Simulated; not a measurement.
# Which axis? Three views of Zn₃GaNO₃

Zn₃GaNO₃ in the trigonal space group P3m1, a = 3.253 Å and c = 10.369 Å. This is the relaxed structure, by PBEsol.

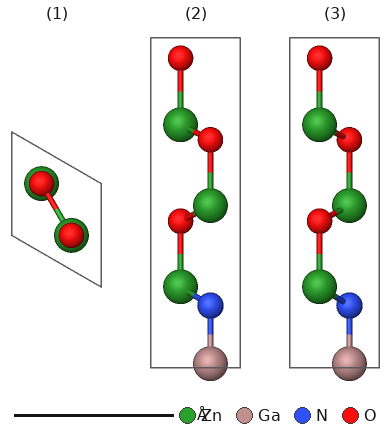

## Exercises

1. Which panel looks down c?

## Answers

1. Panel (1). Down c the outline of a hexagonal cell is a rhombus with angles of 60° and 120°, 3.25 Å on a side. The other two show rectangles of 2.82 by 10.37 Å, since a and b make an angle of 120° and so one of them is seen foreshortened.

Atoms that lie behind one another merge in such a view: the 8 balls drawn show at 8 places down a, 8 places down b and 2 places down c.

This arrangement was built for the calculation; it isn't taken from a measured crystal.

Run time: 37 s on 4 threads of Arm Neoverse V1, shared host (cell relaxation, PBEsol, Zn3GaNO3, 8 atoms, k-mesh 12×12×4, cutoff 420 eV).
